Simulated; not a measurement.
# Be2Al5: what a guessed cell relaxes into, part 4 of 4

Where does this trial cell of Be2Al5 go when cell and atoms are let free?

DFT PBE, scalar-relativistic, plane waves, PAW. Earlier steps stand in the parts before.

## Step 5: Relaxation on the finer mesh

The end of the coarse run is made exact in the group found at a tolerance of 0.06 Å and reduced to its primitive cell.

File input.yaml:

```yaml
crystal:
  lattice:
    - [6.3030786695, 0.0, 0.0]
    - [0.0, 6.3030786695, 0.0]
    - [0.0, 0.0, 2.7981931978]
  atoms:
    - { symbol: Be, position: [0.5, 0.0, 0.0] }
    - { symbol: Be, position: [0.0, 0.5, 0.0] }
    - { symbol: Al, position: [0.7909784523, 0.7909784523, 0.5] }
    - { symbol: Al, position: [0.2090215477, 0.2090215477, 0.5] }
    - { symbol: Al, position: [0.2090215477, 0.7909784523, 0.5] }
    - { symbol: Al, position: [0.7909784523, 0.2090215477, 0.5] }
    - { symbol: Al, position: [0.5, 0.5, 0.5] }
basis:
  ecutwfc: 420
kpoints:
  mp_grid: { grid: [6, 6, 14] }
hamiltonian:
  xc: pbe
scf:
  occupations: { method: gaussian, width: 0.1 }
output:
  forces: true
  stress: true
  eigenvalues: true
relax:
  adjacent_minimum: "off"
  f_tol: 0.01
  max_steps: 80
  cell: { stress_tol: 0.05 }
```

Launch:

```bash
$ dft run input.yaml --threads 1 --pin off --max-ram 2048MiB --backend cpu --events-out ev --progress --plain --runs-dir out
```

The log of the run:

```text
Warning: RAYON_NUM_THREADS=1 ignored (pool sized by the plan → 1); use --threads N
Engine: dft, aarch64-unknown-linux-gnu
Pseudopotentials: kind: paw
Pseudopotential: Be, paw, valence charge 2, recommended cutoff 420 eV (normal), Be.paw
Pseudopotential: Al, paw, valence charge 3, recommended cutoff 420 eV (normal), Al.paw
Functional definition: PBE
  parameter kappa = 0.804
  parameter beta = 0.06672455060314922
  exchange = pbe_x(kappa = kappa, mu = beta*pi^2/3)
  correlation = pbe_c(beta = beta)
Crystal: 7 atoms, lattice volume = 111.169 Å³
Basis set: ecut = 420 eV, 2221 PW (Γ), exchange–correlation on 90×90×40 points (8 copies of the dense FFT grid, shifted against one another)
Bands: 17, of which v1, the nominal top of the filled ones, is band 10 counted from 1 (9 counted from 0)
Symmetry: 16 space group operations
Space group: P4/mmm (ITA 123), of the structure as read, at distance tolerance 4.8e-5 Å
k-points: 80 of 504
Non-local potential: Be, projectors of the file, l = 0: 2, l = 1: 2, l = 2: 1
Non-local potential: Al, projectors of the file, l = 0: 2, l = 1: 2, l = 2: 1
PAW form: soft (Blöchl's): semilocal exchange-correlation on the pseudo side does not see the compensation charge
PAW one-centre angular grid: Be, 110 points (default); XC on 64 Gauss nodes
PAW one-centre angular grid: Al, 110 points (default); XC on 64 Gauss nodes
Initial density: superposition of atomic densities (neutral atoms: chi_scale 0, normalization atom), corrected by the library's trained network
Initial wavefunctions: pseudopotential atomic-orbital guess
Functional: x = pbe(κ = 0.804, μ = 0.2195149727645171), c = pbe(β = 0.06672455060314922)
SCF iter   1: F=—  HF=-2870.305068 eV  |F-HF|=—  |Δ(HF+E_count)|=         —  Δρ=1.51e-3  dr2=3.34e-3  ethr=1.77e-3  ⟨swp⟩=8.5  Hψ=10286  notcnv=0  defer=2
preconditioner: auto → Kerker (q_TF=auto, 2.032 Å⁻¹)  [metal: Δε(μ)=0.012 eV  Ē_g=6.715 eV  σ=0.100 eV  W_gap=0.07  n_scr=12 (ndim 8)  ℏωp=15.4 eV  f_vac=0.000  D(μ)=2.70/eV (n_scr^D=12)]
SCF iter   2: F=—  HF=-2870.304805 eV  |F-HF|=—  |Δ(HF+E_count)|=   2.64e-4  Δρ=9.64e-4  dr2=1.19e-3  ethr=1.76e-5  ⟨swp⟩=1.6  Hψ=2153  notcnv=0  defer=2
SCF iter   3: F=—  HF=-2870.304675 eV  |F-HF|=—  |Δ(HF+E_count)|=   1.30e-4  Δρ=2.15e-4  dr2=1.38e-4  ethr=6.25e-6  ⟨swp⟩=2.1  Hψ=1969  notcnv=0  defer=2
SCF iter   4: F=—  HF=-2870.304650 eV  |F-HF|=—  |Δ(HF+E_count)|=   2.47e-5  Δρ=9.09e-5  dr2=2.91e-5  ethr=7.28e-7  ⟨swp⟩=1.0  Hψ=1227  notcnv=0  defer=2
SCF iter   5: F=—  HF=-2870.304496 eV  |F-HF|=—  |Δ(HF+E_count)|=   1.55e-4  Δρ=1.19e-5  dr2=2.76e-7  ethr=1.53e-7  ⟨swp⟩=2.5  Hψ=1894  notcnv=0  defer=2
SCF iter   6: F=-2870.304496 eV  HF=-2870.304496 eV  |F-HF|=1.37e-8  |Δ(HF+E_count)|=   2.24e-8  Δρ=2.36e-6  dr2=2.00e-8  ethr=5.26e-10  ⟨swp⟩=7.5  Hψ=6669  notcnv=0
SCF 1 converged in 6 iterations: F = -2870.304496 eV  dr2 = 2.00e-8
relax step   1: F+E_penalty+E_count = -2870.30449555 eV  Δ(F+E_penalty+E_count) = +0.000e0 eV  max|allowed force component| = 2.235e-2 eV/Å  Δτ_max = 0.0000 Å  P = -0.197 GPa  Ω = 111.169 Å³  (6 SCF iters, dr2 threshold 1.00e-7 eV, accepted)
Crystal: 7 atoms, lattice volume = 109.532 Å³
Basis set: ecut = 420 eV, 2149 PW (Γ), exchange–correlation on 90×90×40 points (8 copies of the dense FFT grid, shifted against one another)
Initial density: handed on by an earlier stage of this run
Initial wavefunctions: those handed on with the density
iter 1 solved again at ethr=1.22e-4 eV; its pass at ethr=3.10e-3 eV (dr2=2.31e-2 eV) is discarded
SCF iter   1: F=—  HF=-2870.387913 eV  |F-HF|=—  |Δ(HF+E_count)|=         —  Δρ=3.92e-3  dr2=2.40e-2  ethr=1.22e-4  ⟨swp⟩=1.0  Hψ=10043  notcnv=0
preconditioner: auto → Kerker (q_TF=auto, 2.037 Å⁻¹)  [metal: Δε(μ)=0.021 eV  Ē_g=6.791 eV  σ=0.100 eV  W_gap=0.12  n_scr=12 (ndim 8)  ℏωp=15.5 eV  f_vac=0.000  D(μ)=2.34/eV (n_scr^D=8)]
SCF iter   2: F=—  HF=-2870.382923 eV  |F-HF|=—  |Δ(HF+E_count)|=   4.99e-3  Δρ=2.35e-3  dr2=8.56e-3  ethr=1.22e-4  ⟨swp⟩=1.0  Hψ=1360  notcnv=0
SCF iter   3: F=—  HF=-2870.380203 eV  |F-HF|=—  |Δ(HF+E_count)|=   2.72e-3  Δρ=1.17e-4  dr2=1.62e-5  ethr=4.51e-5  ⟨swp⟩=2.0  Hψ=1945  notcnv=0
SCF iter   4: F=—  HF=-2870.379963 eV  |F-HF|=—  |Δ(HF+E_count)|=   2.41e-4  Δρ=2.46e-5  dr2=6.95e-7  ethr=3.68e-9  ⟨swp⟩=6.9  Hψ=6891  notcnv=0
SCF iter   5: F=-2870.379963 eV  HF=-2870.379963 eV  |F-HF|=2.03e-9  |Δ(HF+E_count)|=  8.57e-10  Δρ=3.48e-6  dr2=1.50e-8  ethr=3.66e-9  ⟨swp⟩=2.2  Hψ=3844  notcnv=0
SCF 2 converged in 5 iterations: F = -2870.379963 eV  dr2 = 1.50e-8
relax step   2: F+E_penalty+E_count = -2870.37996259 eV  Δ(F+E_penalty+E_count) = -7.547e-2 eV  max|allowed force component| = 2.061e-2 eV/Å  Δτ_max = 0.0012 Å  P = +0.611 GPa  Ω = 109.532 Å³  energy of the carried Pulay correction = +4.999e-4 eV  (5 SCF iters, dr2 threshold 7.00e-7 eV, accepted)
Crystal: 7 atoms, lattice volume = 110.847 Å³
Basis set: ecut = 420 eV, 2165 PW (Γ), exchange–correlation on 90×90×40 points (8 copies of the dense FFT grid, shifted against one another)
iter 1 solved again at ethr=1.45e-5 eV; its pass at ethr=3.10e-3 eV (dr2=2.75e-3 eV) is discarded
SCF iter   1: F=—  HF=-2870.384224 eV  |F-HF|=—  |Δ(HF+E_count)|=         —  Δρ=1.08e-3  dr2=2.92e-3  ethr=1.45e-5  ⟨swp⟩=2.4  Hψ=9393  notcnv=0
preconditioner: auto → Kerker (q_TF=auto, 2.033 Å⁻¹)  [metal: Δε(μ)=0.030 eV  Ē_g=6.741 eV  σ=0.100 eV  W_gap=0.17  n_scr=12 (ndim 8)  ℏωp=15.4 eV  f_vac=0.000  D(μ)=2.29/eV (n_scr^D=8)]
SCF iter   2: F=—  HF=-2870.383683 eV  |F-HF|=—  |Δ(HF+E_count)|=   5.41e-4  Δρ=6.33e-4  dr2=8.49e-4  ethr=1.45e-5  ⟨swp⟩=1.0  Hψ=1360  notcnv=0
SCF iter   3: F=—  HF=-2870.383445 eV  |F-HF|=—  |Δ(HF+E_count)|=   2.37e-4  Δρ=7.48e-5  dr2=7.15e-6  ethr=4.47e-6  ⟨swp⟩=1.7  Hψ=1725  notcnv=0
SCF iter   4: F=—  HF=-2870.383193 eV  |F-HF|=—  |Δ(HF+E_count)|=   2.52e-4  Δρ=1.07e-5  dr2=1.77e-7  ethr=3.68e-9  ⟨swp⟩=6.2  Hψ=6604  notcnv=0
SCF iter   5: F=-2870.383193 eV  HF=-2870.383193 eV  |F-HF|=1.73e-10  |Δ(HF+E_count)|=   2.43e-9  Δρ=1.38e-6  dr2=2.15e-9  ethr=9.32e-10  ⟨swp⟩=2.0  Hψ=3842  notcnv=0
SCF 3 converged in 5 iterations: F = -2870.383193 eV  dr2 = 2.15e-9
relax step   3: F+E_penalty+E_count = -2870.38319299 eV  Δ(F+E_penalty+E_count) = -3.230e-3 eV  max|allowed force component| = 2.670e-2 eV/Å  Δτ_max = 0.0067 Å  P = -0.252 GPa  Ω = 110.847 Å³  energy of the carried Pulay correction = +9.771e-5 eV  (5 SCF iters, dr2 threshold 7.00e-7 eV, accepted)
Crystal: 7 atoms, lattice volume = 110.466 Å³
iter 1 solved again at ethr=3.83e-6 eV; its pass at ethr=3.10e-3 eV (dr2=7.28e-4 eV) is discarded
SCF iter   1: F=—  HF=-2870.384412 eV  |F-HF|=—  |Δ(HF+E_count)|=         —  Δρ=3.38e-4  dr2=7.43e-4  ethr=3.83e-6  ⟨swp⟩=1.3  Hψ=8455  notcnv=0
preconditioner: auto → Kerker (q_TF=auto, 2.035 Å⁻¹)  [metal: Δε(μ)=0.013 eV  Ē_g=6.756 eV  σ=0.100 eV  W_gap=0.07  n_scr=12 (ndim 8)  ℏωp=15.4 eV  f_vac=0.000  D(μ)=2.34/eV (n_scr^D=8)]
SCF iter   2: F=—  HF=-2870.384306 eV  |F-HF|=—  |Δ(HF+E_count)|=   1.06e-4  Δρ=1.83e-4  dr2=1.95e-4  ethr=3.83e-6  ⟨swp⟩=1.0  Hψ=1360  notcnv=0
SCF iter   3: F=—  HF=-2870.384018 eV  |F-HF|=—  |Δ(HF+E_count)|=   2.88e-4  Δρ=2.78e-5  dr2=1.20e-6  ethr=1.03e-6  ⟨swp⟩=1.8  Hψ=1675  notcnv=0
SCF iter   4: F=-2870.384018 eV  HF=-2870.384018 eV  |F-HF|=4.36e-9  |Δ(HF+E_count)|=   5.40e-8  Δρ=5.44e-6  dr2=3.52e-8  ethr=1.50e-9  ⟨swp⟩=5.6  Hψ=6158  notcnv=0
SCF 4 converged in 4 iterations: F = -2870.384018 eV  dr2 = 3.52e-8
relax step   4: F+E_penalty+E_count = -2870.38401792 eV  Δ(F+E_penalty+E_count) = -8.249e-4 eV  max|allowed force component| = 7.682e-3 eV/Å  Δτ_max = 0.0051 Å  P = -0.011 GPa  Ω = 110.466 Å³  energy of the carried Pulay correction = +2.135e-4 eV  (4 SCF iters, dr2 threshold 2.84e-7 eV, accepted)
Basis set: ecut = 420 eV, 2165 PW (Γ), exchange–correlation on 90×90×36 points (8 copies of the dense FFT grid, shifted against one another)
Initial wavefunctions: pseudopotential atomic-orbital guess (no wavefunctions were taken with the density)
iter 1 solved again at ethr=2.50e-6 eV; its pass at ethr=3.10e-3 eV (dr2=4.76e-4 eV) is discarded
SCF iter   1: F=—  HF=-2870.384396 eV  |F-HF|=—  |Δ(HF+E_count)|=         —  Δρ=3.55e-5  dr2=1.54e-7  ethr=2.50e-6  ⟨swp⟩=2.2  Hψ=12778  notcnv=0
eigensolver tolerance schedule: the retry pair's looser diagonalisation over-reported the residual by 3079.88 of it (diagonalisation noise at an unbounded share of the residual, at the tolerance the schedule requests for it); recorded, not acted on — ethr = c·dr2/N_el stays at c = 1.0e-1
preconditioner: auto → Kerker (q_TF=auto, 2.035 Å⁻¹)  [metal: Δε(μ)=0.014 eV  Ē_g=6.756 eV  σ=0.100 eV  W_gap=0.08  n_scr=12 (ndim 8)  ℏωp=15.4 eV  f_vac=0.000  D(μ)=2.33/eV (n_scr^D=8)]
SCF iter   2: F=—  HF=-2870.384125 eV  |F-HF|=—  |Δ(HF+E_count)|=   2.72e-4  Δρ=1.86e-5  dr2=5.22e-8  ethr=8.12e-10  ⟨swp⟩=2.3  Hψ=2219  notcnv=0
SCF iter   3: F=—  HF=-2870.384125 eV  |F-HF|=—  |Δ(HF+E_count)|=   4.03e-7  Δρ=2.49e-6  dr2=3.11e-9  ethr=2.75e-10  ⟨swp⟩=2.7  Hψ=2157  notcnv=0
SCF iter   4: F=—  HF=-2870.384125 eV  |F-HF|=—  |Δ(HF+E_count)|=   5.24e-9  Δρ=8.78e-7  dr2=8.85e-10  ethr=1.64e-11  ⟨swp⟩=2.0  Hψ=2131  notcnv=0
SCF iter   5: F=-2870.384125 eV  HF=-2870.384125 eV  |F-HF|=2.27e-12  |Δ(HF+E_count)|=  5.82e-11  Δρ=7.26e-8  dr2=6.87e-12  ethr=1.00e-12  ⟨swp⟩=3.4  Hψ=5021  notcnv=0
SCF 5 converged in 5 iterations: F = -2870.384125 eV  dr2 = 6.87e-12
relax step   5: F+E_penalty+E_count = -2870.38412493 eV  Δ(F+E_penalty+E_count) = -1.070e-4 eV  max|allowed force component| = 7.745e-3 eV/Å  Δτ_max = 0.0000 Å  P = -0.011 GPa  Ω = 110.466 Å³  stress off target by 1.78e-2 GPa  SCF on the basis re-selected at this cell (its energy is not comparable with the rows above)  (5 SCF iters)
basis re-selected at this cell: Δ(F+E_penalty+E_count) = -1.070e-4 eV, ΔP = +0.000 GPa vs the last step (what re-selecting the basis moved, of the pressure what is left beyond the Pulay correction that the steps carried, after the strain that the cell walked since its last selection, with what the two solves' SCF thresholds leave and, on support functions, any second-order correction that the steps lacked; it is no measure of the basis error at this ecutwfc). The dense FFT grid was sized anew with the basis: this SCF ran on 45×45×18 points, the steps before it on 45×45×20, so part of this shift can come from that change (see relax.cell in the input reference). This SCF's stress stands 1.78e-2 GPa from its target on what of the cell is left free (relax.cell.stress_tol is 5.00e-2 GPa) and its largest allowed force component is 7.74e-3 eV/Å (relax.f_tol is 1.00e-2 eV/Å): within both
SCF converged after 5 iterations
Free energy (F): -2870.384125 eV
Harris-Foulkes:  -2870.384125 eV  (|F-HF|=2.27e-12)
Internal energy: -2870.372472 eV  (E = F + TS)
E sigma→0 (E₀):  -2870.378298 eV
Entropy (-TS):   -0.011653 eV (-1.665 meV/atom)
Fermi energy:    6.679973 eV
--- Per-component energies (eV) ---
  E_band       = 48.911065
  E_kinetic    = 145.357992
  E_local      = 38.771233  (includes V_loc(G=0)·N_el)
  E_nonlocal   = 62.785972
  E_hartree    = 1.966445
  E_xc         = -233.749884
  E_vxc        = -180.470802  (∫ρ·V_xc dr)
  E_paw        = -2456.100672  (= ΣΔE_a)
  E_vpaw       = -21.466208  (= ΣTr[D̂ρ^β])
  E_aug_tail   = -0.000012  (compensation charges beyond the density's cutoff)
  E_ewald      = -429.403545
  E_smearing   = -0.011653  (= −TS)
  E_closure    = 0.000000  (closes the sum)
  Σ components = -2870.384125   (vs F -2870.384125, Δ=0.00e0)
--- Forces (eV/Å), atoms counted from 1 ---
  atom   1  Be     0.00000000     0.00000000     0.00000000
  atom   2  Be     0.00000000     0.00000000     0.00000000
  atom   3  Al    -0.00774481    -0.00774481     0.00000000
  atom   4  Al     0.00774481     0.00774481     0.00000000
  atom   5  Al     0.00774481    -0.00774481     0.00000000
  atom   6  Al    -0.00774481     0.00774481     0.00000000
  atom   7  Al     0.00000000     0.00000000     0.00000000
  max |Σ_I F_I| component: 5.20e-18 eV/Å
--- Stress (GPa, compression-positive) ---
       -0.017782       0.000000       0.000000
        0.000000      -0.017782       0.000000
        0.000000       0.000000       0.002589
  P = ⅓ Tr σ = -0.0110 GPa (-0.110 kbar)
--- Band table (eV; the first three rows and the last of 80) ---
  k-point 0: bands = ["-3.6646", "-0.6508", "-0.6508", "0.0556", "0.1976", "2.8106", "2.8106", "3.0094", "4.2142", "8.9097", "8.9097", "10.3625", "10.8366", "11.6201", "11.6201", "12.5620", "12.6074"]
  k-point 1: bands = ["-3.5642", "-0.5479", "-0.5479", "0.1564", "0.2828", "2.9083", "2.9083", "3.1108", "4.2962", "8.9937", "8.9937", "10.4566", "10.7196", "11.7014", "11.7014", "12.4523", "12.6102"]
  k-point 2: bands = ["-3.2635", "-0.2398", "-0.2398", "0.4581", "0.5375", "3.2010", "3.2010", "3.4138", "4.5392", "9.2356", "9.2356", "9.7542", "10.7350", "11.3782", "11.8811", "11.8811", "12.6405"]
  k-point 79: bands = ["2.2330", "2.2330", "2.7968", "2.8124", "2.8426", "3.1425", "3.3054", "3.3054", "7.8494", "8.1932", "8.2249", "8.2249", "8.3448", "9.2797", "9.5209", "9.7635", "9.7635"]
--- Relaxed structure (4 steps of the walk, 4 accepted, 1 SCFs on fresh bases) ---
  F+E_penalty+E_count = -2870.38412493 eV   max|allowed force component| = 7.745e-3 eV/Å   (the final SCF, on the basis selected at the relaxed cell)
  cell:  # Å, volume = 110.4664 Å³
    - [6.41055559386808, -7.573909022047658e-34, 0.0]
    - [-7.573909022047658e-34, 6.41055559386808, 0.0]
    - [0.0, 0.0, 2.6880605259942794]
  atoms:
    - { symbol: Be, position: [0.5, -1.2286537481299847e-20, 0.0] }
    - { symbol: Be, position: [-4.914614992519946e-20, 0.5, 0.0] }
    - { symbol: Al, position: [0.7906646495976777, 0.7906646495976777, 0.5] }
    - { symbol: Al, position: [0.20933535040232243, 0.20933535040232243, 0.5] }
    - { symbol: Al, position: [0.20933535040232243, 0.7906646495976777, 0.5] }
    - { symbol: Al, position: [0.7906646495976777, 0.20933535040232243, 0.5] }
    - { symbol: Al, position: [0.5, 0.5, 0.5] }
```

Run time: 54 s. Hardware: 1 thread of Arm Neoverse V1, shared host; peak memory 0.43 GiB.

Relaxation path:

```
step  E - E(step 1) (eV/cell)  largest force component (eV/Å)  pressure (GPa)  volume (Å³)
   1                   0.0000                          0.0224           -0.20       111.17
   2                  -0.0755                          0.0206            0.61       109.53
   3                  -0.0787                          0.0267           -0.25       110.85
   4                  -0.0795                          0.0077           -0.01       110.47
   5                  -0.0796                          0.0077           -0.01       110.47
```

Step 1 is the start. Step 5 repeats the geometry before it on a plane-wave basis chosen anew for that cell, so its energy need not be comparable with the rows above.

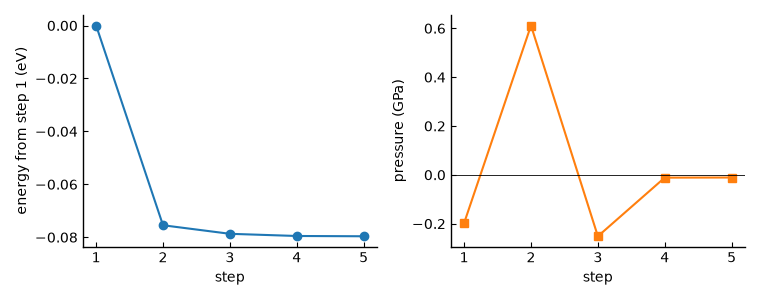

Energy and pressure along the relaxation.

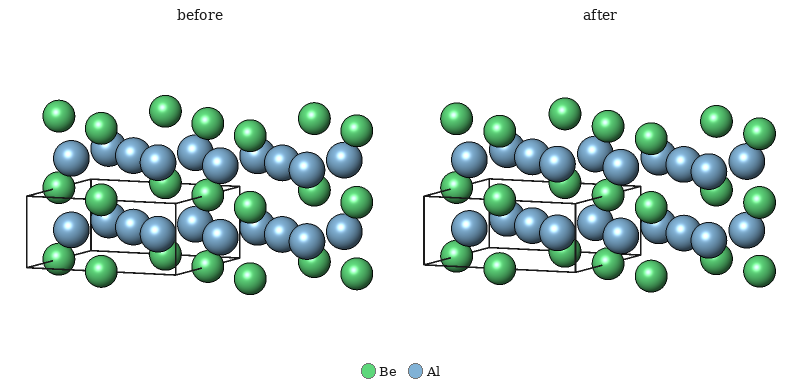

The structure before (left) and after (right) the relaxation, drawn at the same scale.

|  | before | after | change |
| --- | --- | --- | --- |
| a (Å) | 6.303 | 6.411 | +1.7 % |
| b (Å) | 6.303 | 6.411 | +1.7 % |
| c (Å) | 2.798 | 2.688 | -3.9 % |
| volume (Å³/atom) | 15.88 | 15.78 | -0.6 % |
| shortest distance (Å) | 2.594 | 2.635 | +1.6 % |
| space group (0.01 Å) | P4/mmm | P4/mmm | same |

The run keeps the 16 symmetry operations of the start, so it could not have lowered the symmetry.

## Step 6: Summary of results

What follows sums up all 4 parts. Changes of volume or cell count from the first structure of part 1.

```
                              quantity                                                                      value
symmetry at the end (tolerance 0.05 Å)                                               space group P4/mmm (No. 123)
                     conventional cell  a = 6.411 Å, b = 6.411 Å, c = 2.688 Å, α = 90.00°, β = 90.00°, γ = 90.00°
                                volume                                                              15.78 Å³/atom
              energy over the elements                                                              +0.38 eV/atom
                       gap on the mesh                                                               none (metal)
```

In words: The space group P4/mmm (No. 123) is kept, and the volume per atom grows by 5.1 % from the first guess. With a positive formation energy it can't be a ground state. No finished test with a distortion of lower symmetry is shown, so the end may be a saddle point.
